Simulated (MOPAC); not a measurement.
**CH3BrOSn (charge +1): geometry relaxation (part 1 of 2)**

The run: geometry relaxation of CH3BrOSn, charge +1, multiplicity 2. Method and program: PM6-DH+, unrestricted, dispersion DH+ (MOPAC 23.2.5).

The geometry was optimised with PM6-DH+.

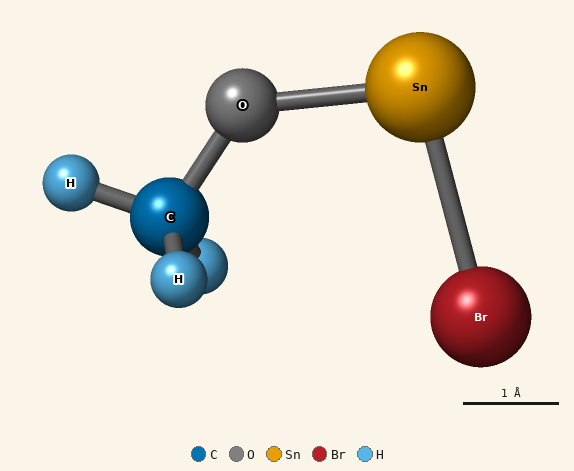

Figure 1. The starting structure (ball-and-stick view, seen on its broad side). Sticks mark near contacts. Bond lengths as drawn: Br–Sn 2.50 Å, C–H 1.10 Å, C–O 1.42 Å and O–Sn 1.90 Å.

The input (mol.mop):
```
PM6-DH+ DISP GNORM=0.05 CHARGE=1 DOUBLET CYCLES=300 AUX(PRECISION=9) THREADS=1
CH3BrOSn

C -0.478982 1 0.372283 1 0.542227 1
O 0.720230 1 0.804286 1 -0.073243 1
Sn 1.867489 1 -0.123337 1 -1.267708 1
Br 0.611167 1 -2.281129 1 -1.390546 1
H -1.232133 1 0.143363 1 -0.220570 1
H -0.285956 1 -0.504046 1 1.171780 1
H -0.799498 1 1.225484 1 1.156590 1
```

Run on 1 thread of Arm Neoverse V1, 24 GiB of memory available, shared host.

Run as:
```bash
mopac mol.mop
```

Output:
```
MOPAC v23.2.5
PM6-DH+ CALCULATION RESULTS

 *  PM6-DH+    - CORRECT DISPERSION AND HYDROGEN BOND TERMS USING PM6-DH+
 *  DOUBLET    - SPIN STATE DEFINED AS A DOUBLET
 *
 *
 *
 *                 CHARGE ON SYSTEM = +1
 *
 *
 *
 *  THREADS=1  - MULTI-THREADING NOT USED
 *  CYCLES=    - DO A MAXIMUM OF 300 STEPS
 *  GNORM      - EXIT WHEN GRADIENT NORM DROPS BELOW 0.050
 *  AUX        - OUTPUT AUXILIARY INFORMATION
 *  DISP       - PRINT DISPERSION AND HYDROGEN BOND ENERGIES
PM6-DH+ DISP GNORM=0.05 CHARGE=1 DOUBLET CYCLES=300 AUX(PRECISION=9) THREADS=1
 CH3BrOSn

   ATOM   CHEMICAL          X               Y               Z
  NUMBER   SYMBOL      (ANGSTROMS)     (ANGSTROMS)     (ANGSTROMS)

     1       C         -0.47898200  *   0.37228300  *   0.54222700  *
     2       O          0.72023000  *   0.80428600  *  -0.07324300  *
     3      Sn          1.86748900  *  -0.12333700  *  -1.26770800  *
     4      Br          0.61116700  *  -2.28112900  *  -1.39054600  *
     5       H         -1.23213300  *   0.14336300  *  -0.22057000  *
     6       H         -0.28595600  *  -0.50404600  *   1.17178000  *
     7       H         -0.79949800  *   1.22548400  *   1.15659000  *

          CARTESIAN COORDINATES

    NO.       ATOM           X           Y           Z

     1         C         -0.4790      0.3723      0.5422
     2         O          0.7202      0.8043     -0.0732
     3        Sn          1.8675     -0.1233     -1.2677
     4        Br          0.6112     -2.2811     -1.3905
     5         H         -1.2321      0.1434     -0.2206
     6         H         -0.2860     -0.5040      1.1718
     7         H         -0.7995      1.2255      1.1566

 "Third-Generation Hydrogen-Bonding Corrections for Semiempirical QM Methods and Force Fields"

           Empirical Formula: C H3 O Sn Br  =     7 atoms

      MOLECULAR POINT GROUP   :   Cs

 DOUBLET STATE CALCULATION

          UHF CALCULATION, NO. OF ALPHA ELECTRONS =   12
                           NO. OF BETA  ELECTRONS =   11

          Geometry optimization using EF

          *********************************************
          *                                           *
          *                 WARNING                   *
          *                                           *
          *********************************************

          Dispersion parameters missing for Tin

          *********************************************
          *                                           *
          *              END OF WARNING               *
          *                                           *
          *********************************************

          DIAGONAL MATRIX USED AS START HESSIAN
```

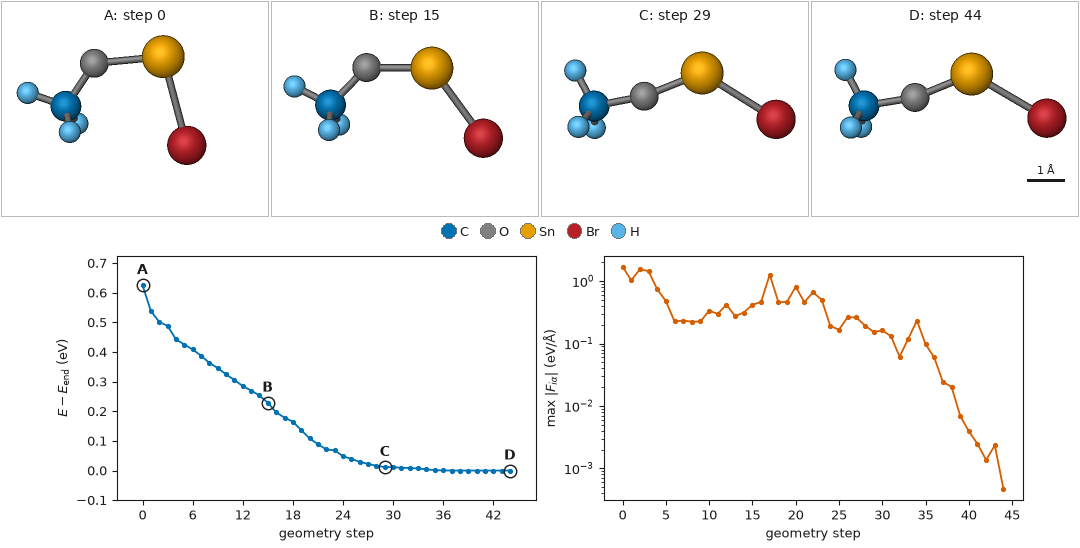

Figure 2. Frames of the relaxation (ball-and-stick view, seen on its broad side) above the curves, on which the letters mark them (steps are counted from 0).

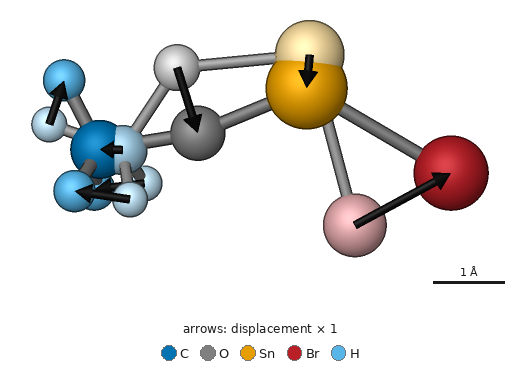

Figure 3. Start (faint) and end (solid) with the displacements as black arrows, at true length (ball-and-stick view, seen on its broad side). The two geometries are laid on each other by the best rigid fit. After 44 geometry steps the energy has fallen by 0.626 eV. The largest force component goes from 1.7 to 0.00047 eV/Å. The atom that moves furthest after the best rigid fit is Br4 (1.55 Å). Largest moves by element: Br 1.55 Å, O 0.97 Å, H 0.79 Å, Sn 0.48 Å, C 0.32 Å. Among the contacts that change: O2–Sn3 1.898 → 1.698 Å, Sn3–Br4 2.500 → 2.371 Å, C1–H5 1.096 → 1.102 Å. Among the angles that change: C1–O2–Sn3 129.5° → 166.7°, O2–Sn3–Br4 98.6° → 125.3°, O2–C1–H5 110.1° → 106.1°. (Atoms are counted from 1 in the order of the input.)

```
 CYCLE:     1 TIME:   0.004 TIME LEFT:  2.00D  GRAD.:    65.064 HEAT:  157.6868
 CYCLE:     2 TIME:   0.004 TIME LEFT:  2.00D  GRAD.:    56.346 HEAT:  155.6751
 CYCLE:     3 TIME:   0.004 TIME LEFT:  2.00D  GRAD.:    54.832 HEAT:  154.8311
 CYCLE:     4 TIME:   0.004 TIME LEFT:  2.00D  GRAD.:    59.302 HEAT:  154.5191
 CYCLE:     5 TIME:   0.000 TIME LEFT:  2.00D  GRAD.:    31.979 HEAT:  153.4791
 CYCLE:     6 TIME:   0.004 TIME LEFT:  2.00D  GRAD.:    21.851 HEAT:  153.0692
 CYCLE:     7 TIME:   0.004 TIME LEFT:  2.00D  GRAD.:    13.294 HEAT:  152.6861
 CYCLE:     8 TIME:   0.000 TIME LEFT:  2.00D  GRAD.:    12.179 HEAT:  152.2020
 CYCLE:     9 TIME:   0.004 TIME LEFT:  2.00D  GRAD.:    14.383 HEAT:  151.6406
 CYCLE:    10 TIME:   0.004 TIME LEFT:  2.00D  GRAD.:    14.057 HEAT:  151.2400
 CYCLE:    11 TIME:   0.004 TIME LEFT:  2.00D  GRAD.:    17.278 HEAT:  150.7455
 CYCLE:    12 TIME:   0.000 TIME LEFT:  2.00D  GRAD.:    16.498 HEAT:  150.3095
 CYCLE:    13 TIME:   0.004 TIME LEFT:  2.00D  GRAD.:    18.179 HEAT:  149.8404
 CYCLE:    14 TIME:   0.004 TIME LEFT:  2.00D  GRAD.:    12.292 HEAT:  149.4887
 CYCLE:    15 TIME:   0.004 TIME LEFT:  2.00D  GRAD.:    13.268 HEAT:  149.1051
 CYCLE:    16 TIME:   0.000 TIME LEFT:  2.00D  GRAD.:    16.651 HEAT:  148.5433
 CYCLE:    17 TIME:   0.004 TIME LEFT:  2.00D  GRAD.:    18.460 HEAT:  147.7918
 CYCLE:    18 TIME:   0.004 TIME LEFT:  2.00D  GRAD.:    41.960 HEAT:  147.3788
 CYCLE:    19 TIME:   0.004 TIME LEFT:  2.00D  GRAD.:    19.990 HEAT:  147.0697
 CYCLE:    20 TIME:   0.000 TIME LEFT:  2.00D  GRAD.:    18.762 HEAT:  146.4075
 CYCLE:    21 TIME:   0.004 TIME LEFT:  2.00D  GRAD.:    28.042 HEAT:  145.7661
 CYCLE:    22 TIME:   0.004 TIME LEFT:  2.00D  GRAD.:    17.529 HEAT:  145.3173
 CYCLE:    23 TIME:   0.004 TIME LEFT:  2.00D  GRAD.:    23.464 HEAT:  144.9048
 CYCLE:    24 TIME:   0.004 TIME LEFT:  2.00D  GRAD.:    24.279 HEAT:  144.8369
 CYCLE:    25 TIME:   0.004 TIME LEFT:  2.00D  GRAD.:     7.949 HEAT:  144.3821
 CYCLE:    26 TIME:   0.000 TIME LEFT:  2.00D  GRAD.:     7.829 HEAT:  144.1664
 CYCLE:    27 TIME:   0.004 TIME LEFT:  2.00D  GRAD.:     9.221 HEAT:  143.9416
 CYCLE:    28 TIME:   0.000 TIME LEFT:  2.00D  GRAD.:     8.832 HEAT:  143.7796
 CYCLE:    29 TIME:   0.004 TIME LEFT:  2.00D  GRAD.:     6.094 HEAT:  143.6306
 CYCLE:    30 TIME:   0.004 TIME LEFT:  2.00D  GRAD.:     5.809 HEAT:  143.5333
 CYCLE:    31 TIME:   0.000 TIME LEFT:  2.00D  GRAD.:     6.993 HEAT:  143.5243
 CYCLE:    32 TIME:   0.004 TIME LEFT:  2.00D  GRAD.:     5.653 HEAT:  143.4805
 CYCLE:    33 TIME:   0.000 TIME LEFT:  2.00D  GRAD.:     3.080 HEAT:  143.4586
 CYCLE:    34 TIME:   0.004 TIME LEFT:  2.00D  GRAD.:     4.418 HEAT:  143.4249
 CYCLE:    35 TIME:   0.004 TIME LEFT:  2.00D  GRAD.:     7.100 HEAT:  143.3579
 CYCLE:    36 TIME:   0.000 TIME LEFT:  2.00D  GRAD.:     4.017 HEAT:  143.2918
 CYCLE:    37 TIME:   0.004 TIME LEFT:  2.00D  GRAD.:     2.837 HEAT:  143.2738
 CYCLE:    38 TIME:   0.004 TIME LEFT:  2.00D  GRAD.:     1.198 HEAT:  143.2651
 CYCLE:    39 TIME:   0.000 TIME LEFT:  2.00D  GRAD.:     0.799 HEAT:  143.2632
 CYCLE:    40 TIME:   0.004 TIME LEFT:  2.00D  GRAD.:     0.292 HEAT:  143.2624
 CYCLE:    41 TIME:   0.004 TIME LEFT:  2.00D  GRAD.:     0.157 HEAT:  143.2623
 CYCLE:    42 TIME:   0.000 TIME LEFT:  2.00D  GRAD.:     0.121 HEAT:  143.2623
 CYCLE:    43 TIME:   0.004 TIME LEFT:  2.00D  GRAD.:     0.062 HEAT:  143.2623
 CYCLE:    44 TIME:   0.000 TIME LEFT:  2.00D  GRAD.:     0.089 HEAT:  143.2623
 CYCLE:    45 TIME:   0.004 TIME LEFT:  2.00D  GRAD.:     0.023 HEAT:  143.2623

     GRADIENT =  0.02349 IS LESS THAN CUTOFF =  0.05000

 -------------------------------------------------------------------------------
 PM6-DH+ DISP GNORM=0.05 CHARGE=1 DOUBLET CYCLES=300 AUX(PRECISION=9) THREADS=1
 CH3BrOSn

     GEOMETRY OPTIMISED USING EIGENVECTOR FOLLOWING (EF).
     SCF FIELD WAS ACHIEVED

                              PM6-DH+ CALCULATION

          FINAL HEAT OF FORMATION =        143.26227 KCAL/MOL =     599.40935 KJ/MOL

          TOTAL ENERGY            =     -17277.17438 KCAL/MOL = ELECTRONIC ENERGY + CORE-CORE REPULSION
          ENERGY OF ATOMS         =      17420.66934 KCAL/MOL
                              SUM =        143.49496 KCAL/MOL
          DISPERSION ENERGY       =         -0.23269 KCAL/MOL
                              SUM =        143.26227 KCAL/MOL = FINAL HEAT OF FORMATION

          TOTAL ENERGY            =       -749.20919 EV
          ELECTRONIC ENERGY       =      -1902.43712 EV
          CORE-CORE REPULSION     =       1153.22793 EV
          COSMO AREA              =        135.82 SQUARE ANGSTROMS
          COSMO VOLUME            =        125.54 CUBIC ANGSTROMS

          GRADIENT NORM           =          0.02349          =       0.00888 PER ATOM
          IONIZATION POTENTIAL    =         13.851539 EV
          ALPHA SOMO LUMO (EV)    =        -13.852 -5.532
          BETA  SOMO LUMO (EV)    =        -15.377 -7.486
          NO. OF ALPHA ELECTRONS  =         12
          NO. OF BETA  ELECTRONS  =         11
          MOLECULAR WEIGHT        =        229.6281         POINT GROUP:  C1

          MOLECULAR DIMENSIONS (Angstroms)

            Atom       Atom       Distance
            H     7   Br     4     5.64013
           Sn     3    H     5     2.44673
            H     6   Sn     3     1.59440

          SCF CALCULATIONS        =         47

          WALL-CLOCK TIME         =      0.133 SECONDS
          COMPUTATION TIME        =      0.129 SECONDS

   ATOM   CHEMICAL          X               Y               Z
  NUMBER   SYMBOL      (ANGSTROMS)     (ANGSTROMS)     (ANGSTROMS)

     1       C         -0.37482526  *   1.24622751  *   0.89021996  *
     2       O          0.32717191  *   0.38205854  *   0.01112116  *
     3      Sn          1.42009703  *  -0.34984202  *  -1.06331930  *
     4      Br          1.21423301  *  -2.54171070  *  -1.94322732  *
     5       H         -1.44010088  *   1.15279777  *   0.62430700  *
     6       H         -0.18058977  *   0.88672188  *   1.91199524  *
     7       H         -0.00503567  *   2.26873715  *   0.73707076  *

                             CARTESIAN COORDINATES

   1    C       -0.374825263     1.246227505     0.890219955
   2    O        0.327171914     0.382058538     0.011121158
   3   Sn        1.420097029    -0.349842022    -1.063319297
   4   Br        1.214233010    -2.541710700    -1.943227319
   5    H       -1.440100880     1.152797769     0.624306996
   6    H       -0.180589770     0.886721880     1.911995238
   7    H       -0.005035669     2.268737153     0.737070755

           Empirical Formula: C H3 O Sn Br  =     7 atoms

      MOLECULAR POINT GROUP   :   C1

          ALPHA EIGENVALUES
 -34.28177 -32.17767 -30.19626 -23.27352 -21.07946 -20.91350 -19.74436 -16.94450
 -16.81996 -15.62068 -15.58603 -13.85154  -5.53164  -4.94040  -3.92055  -1.16763
   1.10102   1.14261   1.47673 107.79192 108.12183 108.14132 109.26449 109.26462
```
